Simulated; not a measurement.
**Single-point calculation, with input and output: Si8O (part 1 of 3)**

- system: Si8O (slab, 9 atoms in the cell)
- method: DFT PBE+D3(BJ), scalar-relativistic, plane waves, PAW, PAW set soft_1, spin-polarised

Figures and captions count atoms from 1; the log counts them from 0 in places.

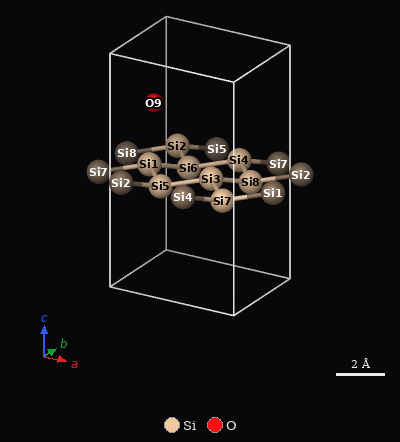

*The structure as given in the input (ball-and-stick view of the cell of the calculation, with the vacuum cut short, seen slightly off an axis; neighbours outside the cell are drawn fainter; atoms are numbered from 1 in the order of the input). An atom can appear more than once, as a periodic image.*

### Input
```yaml
crystal:
  lattice:
    - [7.6950509528, 0.0, 0.0]
    - [-3.8475254764, 6.6641096085, 0.0]
    - [0.0, 0.0, 17.7707979125]
  atoms:
    - { symbol: Si, position: [0.1666666667, 0.3333333333, 0.2515811577] }
    - { symbol: Si, position: [0.1666666667, 0.8333333333, 0.2515811577] }
    - { symbol: Si, position: [0.6666666667, 0.3333333333, 0.2515811577] }
    - { symbol: Si, position: [0.6666666667, 0.8333333333, 0.2515811577] }
    - { symbol: Si, position: [0.3333333333, 0.1666666667, 0.2250883736] }
    - { symbol: Si, position: [0.3333333333, 0.6666666667, 0.2250883736] }
    - { symbol: Si, position: [0.8333333333, 0.1666666667, 0.2250883736] }
    - { symbol: Si, position: [0.8333333333, 0.6666666667, 0.2250883736] }
    - { symbol: O, position: [0.1666666667, 0.4166666667, 0.3922613912], spin: 2.0 }
basis:
  ecutwfc: 420
kpoints:
  mp_grid: { grid: [6, 6, 1] }
hamiltonian:
  xc: pbe
  pseudopotentials: { kind: paw, paw: { folder: soft_1 } }
  dispersion: d3bj
scf:
  occupations: { method: gaussian, width: 0.1 }
output:
  forces: true
  eigenvalues: true
  populations: true
magnetization:
  spin_polarized: true
efield:
  axis: 3
  dipole_correction: true
  ramp_width: 0.04
```

Machine: 1 thread of Arm Neoverse V2, 24 GiB of memory available, shared host.

Launch command:
```bash
dft run input.yaml --threads 1 --pin off --max-ram 3072MiB --backend cpu --events-out ev --progress --plain --runs-dir out
```

### What the program printed
```
Engine: dft, aarch64-unknown-linux-gnu
Pseudopotentials: kind: paw
Pseudopotential: Si, paw, valence charge 4, recommended cutoff 420 eV (normal), [file]
Pseudopotential: O, paw, valence charge 6, recommended cutoff 420 eV (normal), [file]
Functional definition: PBE
  parameter kappa = 0.804
  parameter beta = 0.06672455060314922
  exchange = pbe_x(kappa = kappa, mu = beta*pi^2/3)
  correlation = pbe_c(beta = beta)
Crystal: 9 atoms, lattice volume = 911.298 Å³
Basis set: ecut = 420 eV, 17825 PW (Γ), exchange–correlation on 108×108×240 points (8 copies of the dense FFT grid, shifted against one another)
Bands: 29, of which v1, the nominal top of the filled ones, is band 19 counted from 1 (18 counted from 0)
Symmetry: 1 space group operations
k-points: 20 of 36 (time reversal used)
Non-local potential: Si, projectors of the file, l = 0: 2, l = 1: 2, l = 2: 1
Non-local potential: O, projectors of the file, l = 0: 2, l = 1: 2, l = 2: 1
PAW form: soft (Blöchl's): semilocal exchange-correlation on the pseudo side does not see the compensation charge
PAW one-centre angular grid: Si, 110 points (default); XC on 64 Gauss nodes
PAW one-centre angular grid: O, 110 points (default); XC on 64 Gauss nodes
Initial density: superposition of atomic densities (neutral atoms: chi_scale 0, normalization atom)
Starting moments: Σ|m| = 2 μB on 1 of 9 sites
Initial wavefunctions: pseudopotential atomic-orbital guess
Functional: x = pbe(κ = 0.804, μ = 0.2195149727645171), c = pbe(β = 0.06672455060314922)
```
